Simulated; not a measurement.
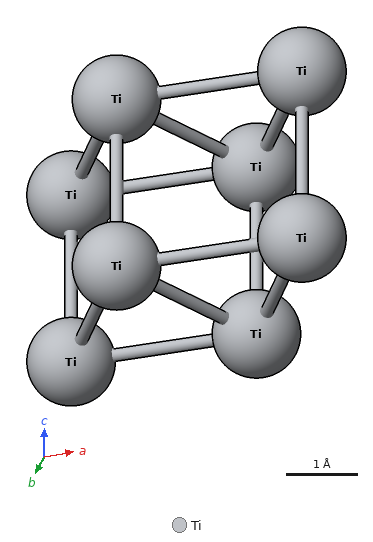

The structure (ball-and-stick view of the cell of the calculation, seen at an oblique angle). An atom can appear more than once, as a periodic image. Near neighbours in the periodic cell (some may lie outside the picture): Ti has 8 Ti at 2.73 to 2.74 Å.

# Run report: Ti, single-point calculation

- system: Ti (P6/mmm, 1 atom in the cell)
- method: DFT, PBEsol, plane waves, PAW, no spin polarisation

The structure was made by a generator, so it may or may not be a known phase.

Log:
```
Engine: dft, aarch64-unknown-linux-gnu
Pseudopotentials: kind: paw
Pseudopotential: Ti, paw, valence charge 12, recommended cutoff 420 eV (normal), Ti.paw
Functional definition: PBEsol
  exchange = pbesol_x
  correlation = pbesol_c
Crystal: 1 atoms, lattice volume = 17.676 Å³
Basis set: ecut = 420 eV, 339 PW (Γ), exchange–correlation on 40×40×40 points (8 copies of the dense FFT grid, shifted against one another)
Bands: 10, of which v1, the nominal top of the filled ones, is band 6 counted from 1 (5 counted from 0)
Symmetry: 24 space group operations
Space group: P6/mmm (ITA 191), of the structure as read, at distance tolerance 2.6e-5 Å
k-points: 671 of 11520
Non-local potential: Ti, projectors of the file, l = 0: 3, l = 1: 2, l = 2: 3, l = 3: 1
PAW form: soft (Blöchl's): semilocal exchange-correlation on the pseudo side does not see the compensation charge
PAW frozen core: Ti, regenerated for the run's functional, and the local potential with it (the file was generated under x = pbe(κ = 0.804, μ = 0.2195149727645171), c = pbe(β = 0.06672455060314922))
PAW one-centre angular grid: Ti, 590 points (default); XC on 64 Gauss nodes
Initial density: superposition of atomic densities (neutral atoms: chi_scale 0, normalization atom), corrected by the library's trained network
Initial wavefunctions: pseudopotential atomic-orbital guess
Functional: x = pbesol(κ = 0.804, μ = 0.12345679012345678), c = pbesol(β = 0.046)
SCF iter   1: F=—  HF=-2473.538936 eV  |F-HF|=—  |Δ(HF+E_count)|=         —  Δρ=1.03e-2  dr2=1.13e-2  ethr=1.77e-3  ⟨swp⟩=4.5  Hψ=36330  notcnv=0
preconditioner: auto → none  [metal: Δε(μ)=0.010 eV  Ē_g=4.208 eV  σ=0.100 eV  W_gap=0.05  n_scr=2 (ndim 8)  ℏωp=17.7 eV  f_vac=0.000  D(μ)=0.83/eV (n_scr^D=8)  sad-step TF]
SCF iter   2: F=—  HF=-2473.536547 eV  |F-HF|=—  |Δ(HF+E_count)|=   2.39e-3  Δρ=7.59e-3  dr2=6.08e-3  ethr=9.44e-5  ⟨swp⟩=1.0  Hψ=12078  notcnv=0
SCF iter   3: F=—  HF=-2473.534545 eV  |F-HF|=—  |Δ(HF+E_count)|=   2.00e-3  Δρ=8.00e-4  dr2=7.98e-5  ethr=5.07e-5  ⟨swp⟩=3.0  Hψ=13325  notcnv=0
SCF iter   4: F=—  HF=-2473.534549 eV  |F-HF|=—  |Δ(HF+E_count)|=   4.22e-6  Δρ=4.56e-4  dr2=2.94e-5  ethr=6.65e-7  ⟨swp⟩=2.0  Hψ=9900  notcnv=0
SCF iter   5: F=—  HF=-2473.534541 eV  |F-HF|=—  |Δ(HF+E_count)|=   8.07e-6  Δρ=8.73e-5  dr2=8.22e-7  ethr=2.45e-7  ⟨swp⟩=3.0  Hψ=10916  notcnv=0
SCF iter   6: F=-2473.534541 eV  HF=-2473.534541 eV  |F-HF|=2.64e-9  |Δ(HF+E_count)|=   1.39e-7  Δρ=1.51e-5  dr2=2.03e-8  ethr=8.33e-10  ⟨swp⟩=5.0  Hψ=30083  notcnv=0
SCF 1 converged in 6 iterations: F = -2473.534541 eV  dr2 = 2.03e-8
  greatest PAW one-centre occupation: 0.999 electrons in one spin orbital (limit 2), on the Ti atom at site 0 (counted from 0), in its partial waves of l = 0
```

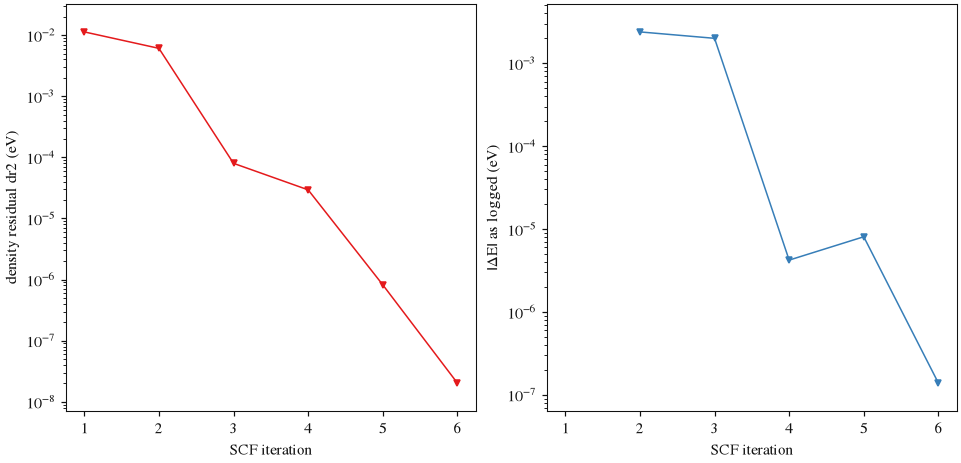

Convergence of the self-consistent field: density residual dr2 and size of the energy change against the SCF iteration. The residual falls at every step.

```
SCF converged after 6 iterations
Free energy (F): -2473.534541 eV
Harris-Foulkes:  -2473.534541 eV  (|F-HF|=2.64e-9)
Internal energy: -2473.530289 eV  (E = F + TS)
E sigma→0 (E₀):  -2473.532415 eV
Entropy (-TS):   -0.004252 eV (-4.252 meV/atom)
Fermi energy:    12.698104 eV
--- Per-component energies (eV) ---
  E_band       = -160.929093
  E_kinetic    = 273.141039
  E_local      = -850.827623  (includes V_loc(G=0)·N_el)
  E_nonlocal   = 10.470472
  E_hartree    = 349.595288
  E_xc         = -96.552576
  E_vxc        = -121.320403  (∫ρ·V_xc dr)
  E_paw        = -1023.136404  (= ΣΔE_a)
  E_vpaw       = -171.581754  (= ΣTr[D̂ρ^β])
  E_aug_tail   = 0.000118  (compensation charges beyond the density's cutoff)
  E_ewald      = -1136.359987
  E_core_change = 0.139384  (= ΣΔE_core)
  E_smearing   = -0.004252  (= −TS)
  E_closure    = -0.000000  (closes the sum)
  Σ components = -2473.534541   (vs F -2473.534541, Δ=0.00e0)
--- Forces (eV/Å), atoms counted from 1 ---
  atom   1  Ti     0.00000000     0.00000000     0.00000000
  max |Σ_I F_I| component: 5.34e-32 eV/Å
--- Stress (GPa, compression-positive) ---
       -4.545265       0.000000       0.000000
       -0.000000      -4.545265       0.000000
        0.000000       0.000000      -3.641894
  P = ⅓ Tr σ = -4.2441 GPa (-42.441 kbar)
--- Band table (eV; the first three rows and the last of 671) ---
  k-point 0: bands = ["-43.6014", "-19.6561", "-19.4238", "-19.4238", "6.9362", "11.4299", "13.8514", "13.8514", "16.6032", "16.6032"]
  k-point 1: bands = ["-43.5993", "-19.6726", "-19.4225", "-19.4225", "6.9956", "11.4628", "13.8601", "13.8601", "16.5672", "16.5672"]
  k-point 2: bands = ["-43.5932", "-19.7204", "-19.4189", "-19.4189", "7.1710", "11.5577", "13.8856", "13.8856", "16.4642", "16.4642"]
  k-point 670: bands = ["-43.3271", "-20.1062", "-19.9854", "-19.9854", "11.7131", "11.7131", "13.7649", "13.7649", "17.0784", "21.6306"]
```

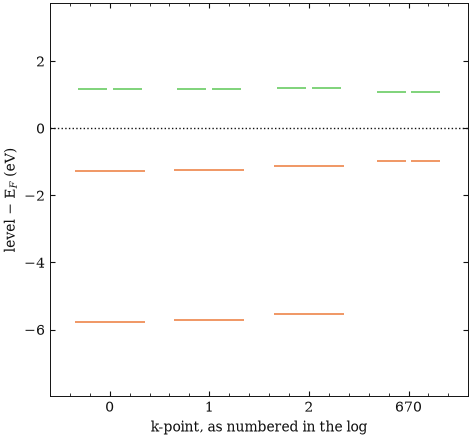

Kohn–Sham levels near the Fermi level (dotted) at the few k-points that the log prints; levels within 0.02 eV of each other stand side by side. The system is metallic on the full mesh.

This output came from the following input.

Input file:
```yaml
crystal:
  lattice:
    - [2.7308064917, 0.0, 0.0]
    - [-1.3654032458, 2.3649477946, 0.0]
    - [0.0, 0.0, 2.7369990342]
  atoms:
    - { symbol: Ti, position: [0.0, 0.0, 0.0] }
basis:
  ecutwfc: 420
kpoints:
  mp_grid: { grid: [24, 24, 20] }
hamiltonian:
  xc: pbesol
scf:
  occupations: { method: gaussian, width: 0.1 }
  mixing: { algorithm: msr1, beta: 0.2, ndim: 8 }
output:
  forces: true
  eigenvalues: true
  stress: true
```

Run as:
```bash
dft run input.yaml --threads 1 --pin off --max-ram 2560MiB --backend cpu --events-out ev --progress --plain --runs-dir out
```

Summary:

| quantity | value |
| --- | --- |
| outcome | converged |
| space group (tolerance 0.01 Å) | P6/mmm (191) |
| electrons treated | 12 |
| free energy | −2473.5345 eV |
| Fermi energy | 12.698 eV |
| gap on the k-point mesh | none (metallic) |
| pressure | −4.24 GPa |
| largest force (length of the vector) | under 0.001 eV/Å |
| hardware | 1 thread of Arm Neoverse N1, 60 GiB of memory available, shared host |
| wall time | 11 s |
| peak memory | 0.39 GiB |

Remarks:

Settings chosen away from the usual ones: hamiltonian.xc set to pbesol (from pbe); scf.mixing.algorithm set to msr1; scf.mixing.beta set to 0.2; scf.mixing.ndim set to 8.
